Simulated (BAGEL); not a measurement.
# SiNH4O2 (SMILES N[Si](O)O) at UHF/STO-3G (density fitting with qzvpp-jkfit)

Aim: the electronic atomisation energy of SiNH4O2 at UHF/STO-3G (density fitting with qzvpp-jkfit), from 5 runs. 

The calculation is run with BAGEL 1.2.2.

14 further runs of the same task are left out: 14 set aside as unsound or not needed.

## (1) Starting point

SiNH4O2: 8 atoms, total charge 0, spin state doublet. SMILES: `N[Si](O)O`. The shape is that of a PBE0-D4/def2-TZVP optimisation. This is one conformer, not always the lowest.

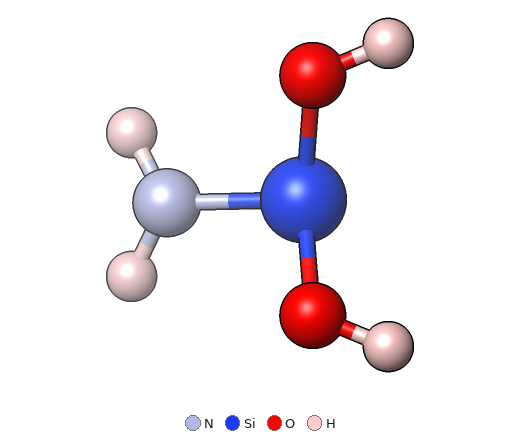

The structure, seen from a chosen angle (nitrogen light blue, silicon blue, oxygen red, hydrogen pink).

## (2) A single-point energy at UHF/STO-3G (density fitting with qzvpp-jkfit)

calc.json

```json
{ "bagel" : [

{
  "title" : "molecule",
  "basis" : "sto-3g",
  "df_basis" : "qzvpp-jkfit",
  "angstrom" : true,
  "geometry" : [
    { "atom" : "N", "xyz" : [      -0.498000,       1.267000,       0.129300 ] },
    { "atom" : "Si", "xyz" : [       0.096000,      -0.243600,      -0.376000 ] },
    { "atom" : "O", "xyz" : [       1.641600,      -0.288300,       0.202600 ] },
    { "atom" : "O", "xyz" : [      -0.956500,      -1.334700,       0.277900 ] },
    { "atom" : "H", "xyz" : [       0.071200,       2.094000,       0.065100 ] },
    { "atom" : "H", "xyz" : [      -1.483600,       1.467400,       0.110500 ] },
    { "atom" : "H", "xyz" : [       2.250900,      -0.848000,      -0.280900 ] },
    { "atom" : "H", "xyz" : [      -1.029400,      -2.171000,      -0.184200 ] }
  ]
},

{
  "title" : "uhf",
  "nopen" : 1
},

{
  "title" : "print",
  "file" : "orbitals.molden",
  "orbitals" : true
}

]}
```

The run is started by

```console
$ BAGEL_NUM_THREADS=1 BAGEL calc.json > calc.out
```

What it wrote:

```text
* using 1 threads per process

  ===============================================================
  ===============================================================

  *** Geometry ***

  { "atom" : "N", "xyz" : [     -0.941084,      2.394283,      0.244342 ] },
  { "atom" : "Si", "xyz" : [      0.181414,     -0.460337,     -0.710537 ] },
  { "atom" : "O", "xyz" : [      3.102174,     -0.544808,      0.382859 ] },
  { "atom" : "O", "xyz" : [     -1.807523,     -2.522217,      0.525155 ] },
  { "atom" : "H", "xyz" : [      0.134549,      3.957087,      0.123021 ] },
  { "atom" : "H", "xyz" : [     -2.803598,      2.772984,      0.208815 ] },
  { "atom" : "H", "xyz" : [      4.253585,     -1.602488,     -0.530824 ] },
  { "atom" : "H", "xyz" : [     -1.945284,     -4.102595,     -0.348088 ] },

  Number of auxiliary basis functions:      431

  Since a DF basis is specified, we compute 2- and 3-index integrals:
    o Being stored without compression. Storage requirement is 0.003 GB

  Number of basis functions:       28
  Number of electrons      :       41

    * METHOD: MOLECULE                             0.13

  *** Open-shell HF ***

  === Nuclear Repulsion ===
   176.8424052368

      * DIIS with orbital gradients will be used.

  === UHF iteration (sto-3g) ===
      0       -489.23502475          0.03791014           0.03
      1       -489.33351835          0.00839932           0.03
      2       -489.33971728          0.00213434           0.03
      3       -489.34036815          0.00073946           0.03
      4       -489.34059062          0.00022262           0.03
      5       -489.34061946          0.00005277           0.03
      6       -489.34062207          0.00002064           0.03
      7       -489.34062246          0.00000669           0.03
      8       -489.34062251          0.00000243           0.03
      9       -489.34062252          0.00000084           0.03
     10       -489.34062252          0.00000038           0.03
     11       -489.34062252          0.00000014           0.03
     12       -489.34062252          0.00000006           0.03
     13       -489.34062252          0.00000002           0.03
     14       -489.34062252          0.00000001           0.03
    * SCF iteration converged.

    * S^2 (UHF) is 0.7579

    * Permanent dipole moment:
           (   -0.104699,     0.346159,     1.227267) a.u.

    * METHOD: UHF                                  0.55

    * METHOD: PRINT                                0.00

  ===============================================================
```

Run time: 0.85 s. Hardware: 1 thread of Arm Neoverse V2, shared host.

## (3) The H atom, same level

calc.json

```json
{ "bagel": [

{
  "title": "molecule",
  "basis": "sto-3g",
  "df_basis": "qzvpp-jkfit",
  "angstrom": true,
  "geometry": [
    { "atom": "H", "xyz": [       0.000000,       0.000000,       0.000000 ] }
  ]
},

{
  "title": "uhf",
  "charge": 0,
  "nopen": 1
},

{
  "title": "print",
  "file": "orbitals.molden",
  "orbitals": true
}

]}
```

Run the same way, it converges to -0.46658 Eh (log not shown).

## (4) The N atom at the same level

calc.json

```json
{ "bagel" : [

{
  "title" : "molecule",
  "basis" : "sto-3g",
  "df_basis" : "qzvpp-jkfit",
  "angstrom" : true,
  "geometry" : [
    { "atom" : "N", "xyz" : [    0.000000,    0.000000,    0.000000 ] }
  ]
},
{ "title" : "uhf", "nopen" : 3 },
{ "title" : "print", "file" : "orbitals.molden", "orbitals" : true }

]}
```

Run the same way, it converges to -53.71912 Eh (log not shown).

## (5) The O atom, same level

hf.json

```json
{ "bagel" : [

{
  "title" : "molecule",
  "basis" : "sto-3g",
  "df_basis" : "qzvpp-jkfit",
  "angstrom" : "true",
  "geometry" : [
    { "atom" : "O", "xyz" : [    0.000000,    0.000000,    0.000000 ] }
  ]
},
{
  "title" : "uhf",
  "nopen" : 2
},
{
  "title" : "print",
  "file" : "orbitals.molden",
  "orbitals" : "true"
}

]}
```

Run the same way, it converges to -73.80422 Eh (log not shown).

## (6) The Si atom

input.json

```json
{ "bagel" : [

{
  "title" : "molecule",
  "basis" : "sto-3g",
  "df_basis" : "qzvpp-jkfit",
  "angstrom" : "true",
  "geometry" : [
    { "atom" : "Si", "xyz" : [    0.000000,    0.000000,    0.000000 ] }
  ]
},
{ "title" : "uhf", "nopen" : 2 },
{ "title" : "print", "file" : "orbitals.molden", "orbitals" : "true" }

]}
```

Run the same way, it converges to -285.46647 Eh (log not shown).

## (7) Summary of results

Level: UHF/STO-3G (density fitting with qzvpp-jkfit).

| quantity | value |
| --- | --- |
| molecule: total energy | -489.34062 Eh |
| molecule: dipole moment | 3.25 D |
| molecule: ⟨S²⟩ | 0.758 |
| H atom: total energy | -0.46658 Eh |
| H atom: dipole moment | 0.00 D |
| H atom: ⟨S²⟩ | 0.750 |
| N atom: total energy | -53.71912 Eh |
| N atom: dipole moment | 0.00 D |
| N atom: ⟨S²⟩ | 3.750 |
| O atom: total energy | -73.80422 Eh |
| O atom: dipole moment | 0.00 D |
| O atom: ⟨S²⟩ | 2.000 |
| Si atom: total energy | -285.46647 Eh |
| Si atom: dipole moment | 0.00 D |
| Si atom: ⟨S²⟩ | 2.000 |
| electronic atomisation energy | 18.511 eV |

What this shows: Taking the molecule apart into free atoms costs 18.51 eV (427 kcal/mol), before zero-point energy and without spin-orbit coupling. Hartree–Fock lacks the correlation of the bonding pairs, which as a rule makes this value much too low; in minimal bases other errors can mask that. In a minimal basis such a difference can be off by several eV, whatever the method.
